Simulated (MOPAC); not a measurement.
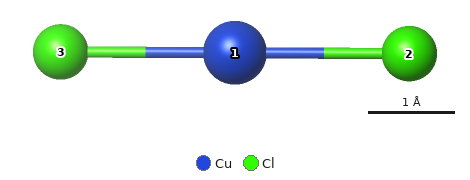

*The input geometry (ball-and-stick view, seen on its broad side; atoms are numbered from 1 in the order of the input). Sticks mark near contacts.*

Bond lengths as drawn: Cl–Cu 2.03 Å.

**Geometry relaxation of CuCl₂**

CuCl₂, multiplicity 2, SMILES [Cl][Cu][Cl], computed with PM6, unrestricted, COSMO solvent dmso (MOPAC 23.2.5).

The geometry comes from this level: GFN2-xTB.

The input (calc.py)
```python
from ase.calculators.mopac import MOPAC
from ase.vibrations import Vibrations
from ase.optimize import BFGS
from ase import Atoms

atoms = Atoms(
    ['Cu', 'Cl', 'Cl'],
    positions=[
        [-0.000180, -0.000100, -0.000330],
        [-0.015280, -0.019280, 2.034520],
        [0.015460, 0.019390, -2.034190],
    ],
)
calc = MOPAC(label="job", method="PM6", task="1SCF GRADIENTS HCORE EPS=46.8 AUX(PRECISION=6) THREADS=1 UHF DOUBLET", charge=0)
atoms.calc = calc
opt = BFGS(atoms, trajectory="opt.traj")
done = opt.run(fmax=0.05, steps=80)
print("converged:", done)
epot = atoms.get_potential_energy()
print("energy / eV: %.6f" % epot)
print("forces (eV/A):")
for sym, f in zip(atoms.get_chemical_symbols(), atoms.get_forces()):
    print(f"{sym:2s} {f[0]:10.5f} {f[1]:10.5f} {f[2]:10.5f}")
print("dipole (e A):", atoms.get_dipole_moment().round(4))
print("final positions (A):")
for atom in atoms:
    print(f"{atom.symbol:2s} {atom.x:11.6f} {atom.y:11.6f} {atom.z:11.6f}")
vib = Vibrations(atoms, name="vib", delta=0.01)
vib.run()
vib.summary()
```

Run as:
```bash
export ASE_MOPAC_COMMAND="mopac PREFIX.mop > /dev/null 2>&1"
python calc.py
```

Log
```
Step          Energy          fmax
BFGS:    0        -1.177472        1.872820
BFGS:    1        -1.274515        1.684038
BFGS:    2        -1.857896        0.310288
BFGS:    3        -1.939454        0.025704
converged: True
energy / eV: -1.939454
forces (eV/A):
Cu   -0.00082    0.00909   -0.00569
Cl   -0.00848   -0.00132    0.02423
Cl    0.00931   -0.00777   -0.01854
dipole (e A): [-0.0031 -0.004   0.0019]
final positions (A):
Cu   -0.001318   -0.001731    0.000421
Cl   -0.016196   -0.023041    2.305142
Cl    0.017514    0.024782   -2.305562
---------------------
  #    meV     cm^-1
---------------------
  0    6.9i     55.8i
  1    4.5i     35.9i
  2    2.6i     21.3i
  3    2.5i     20.4i
  4    0.2       1.6
  5    9.2      74.1
  6   11.0      88.6
  7   22.7     182.8
  8   27.2     219.4
---------------------
Zero-point energy: 0.035 eV
```

Trajectory as extended XYZ (Å, eV, eV/Å), 4 frames, from step=0 to step=3
```
3
Properties=species:S:1:pos:R:3:forces:R:3 step=0 energy=-1.17747
Cu   -0.0002   -0.0001   -0.0003   -0.0150  -0.0221   0.0165
Cl   -0.0153   -0.0193    2.0345    0.0042  -0.0206   1.8558
Cl    0.0155    0.0194   -2.0342    0.0108   0.0426  -1.8723
3
Properties=species:S:1:pos:R:3:forces:R:3 step=1 energy=-1.27452
Cu   -0.0004   -0.0004   -0.0001   -0.0064  -0.0100   0.0043
Cl   -0.0152   -0.0196    2.0610   -0.0058  -0.0240   1.6794
Cl    0.0156    0.0200   -2.0609    0.0123   0.0340  -1.6837
3
Properties=species:S:1:pos:R:3:forces:R:3 step=2 energy=-1.85790
Cu   -0.0012   -0.0016    0.0004   -0.0007   0.0058  -0.0054
Cl   -0.0159   -0.0224    2.2605   -0.0084  -0.0032   0.3102
Cl    0.0171    0.0240   -2.2609    0.0091  -0.0026  -0.3047
3
Properties=species:S:1:pos:R:3:forces:R:3 step=3 energy=-1.93945
Cu   -0.0013   -0.0017    0.0004   -0.0008   0.0091  -0.0057
Cl   -0.0162   -0.0230    2.3051   -0.0085  -0.0013   0.0242
Cl    0.0175    0.0248   -2.3056    0.0093  -0.0078  -0.0185
```

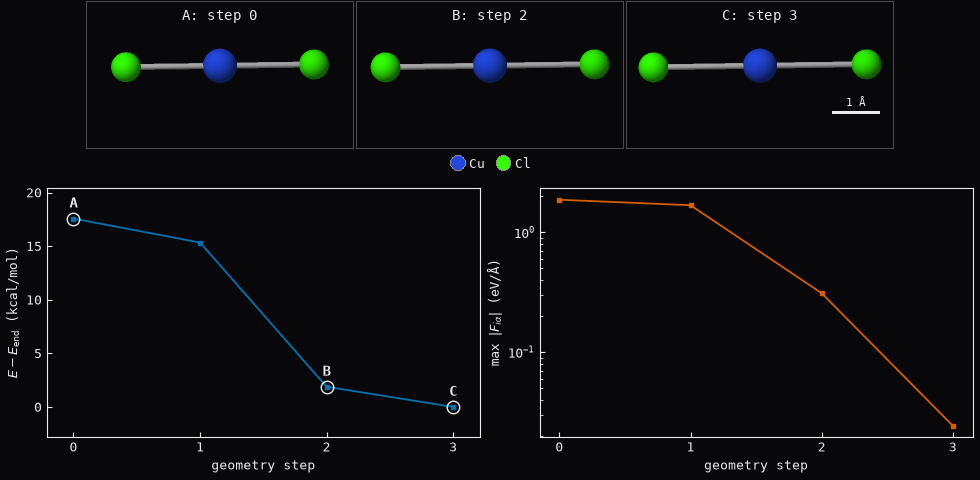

*Frames of the relaxation (ball-and-stick view, seen at a tilt) above the curves, on which the letters mark them (steps are counted from 0).*

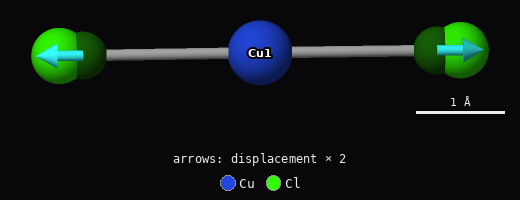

*Start (faint) and end (solid) with the displacements as teal arrows, magnified 2 times (ball-and-stick view, seen at a tilt). The two geometries are laid on each other by the best rigid fit.*

The energy falls by 17.6 kcal/mol in 3 geometry steps. Largest force component: 1.9 eV/Å at the start, 0.024 eV/Å at the end. The largest moves after the best rigid fit, 0.27 Å, are those of Cl2 and Cl3. Cu stays in place. Among the contacts that change: Cu1–Cl3 2.034 → 2.306 Å, Cu1–Cl2 2.035 → 2.305 Å. (Atoms are counted from 1 in the order of the input.)

Summary

- outcome: converged
- heat of formation: −44.72 kcal/mol
- basis functions: 27
- hardware: 1 thread of Intel Xeon (Granite Rapids), 64 GiB of memory available, shared host
- wall time: 2.6 s
- peak memory: 0.12 GiB

Notes

Settings chosen away from the usual ones: keyword. MOPAC's energies along a path are heats of formation.
